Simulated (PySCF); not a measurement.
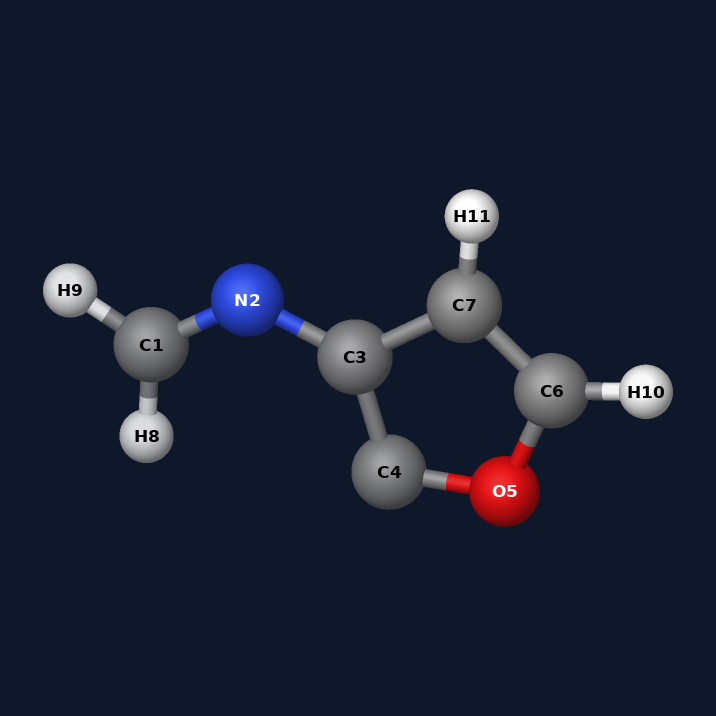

State: neutral, doublet. The geometry was computed by an optimisation with GFN2-xTB. No frequency run is at hand to confirm it as a minimum. Properties computed with UKS B3LYP, pcH-1 on C H N O, non-relativistic (PySCF 2.14.0).

Give the isotropic hyperfine couplings (Fermi-contact term alone) of C1, N2, C3, C4, O5, C6, C7, H8, H9, H10, H11.

```json
{"atom": "C1", "isotope": "13C", "a_iso (MHz)": "−7.1"}
{"atom": "N2", "isotope": "14N", "a_iso (MHz)": "12.5"}
{"atom": "C3", "isotope": "13C", "a_iso (MHz)": "34.7"}
{"atom": "C4", "isotope": "13C", "a_iso (MHz)": "573.1"}
{"atom": "O5", "isotope": "17O", "a_iso (MHz)": "−121.1"}
{"atom": "C6", "isotope": "13C", "a_iso (MHz)": "44.4"}
{"atom": "C7", "isotope": "13C", "a_iso (MHz)": "36.3"}
{"atom": "H8", "isotope": "1H", "a_iso (MHz)": "17.6"}
{"atom": "H9", "isotope": "1H", "a_iso (MHz)": "9.7"}
{"atom": "H10", "isotope": "1H", "a_iso (MHz)": "4.7"}
{"atom": "H11", "isotope": "1H", "a_iso (MHz)": "7.8"}
```

Run time: the PySCF run behind this (11 atoms in its input) took 39 s of wall time on one thread of Arm Neoverse V1, with a peak memory of 0.75 GiB. The host was shared, so the time is rough.
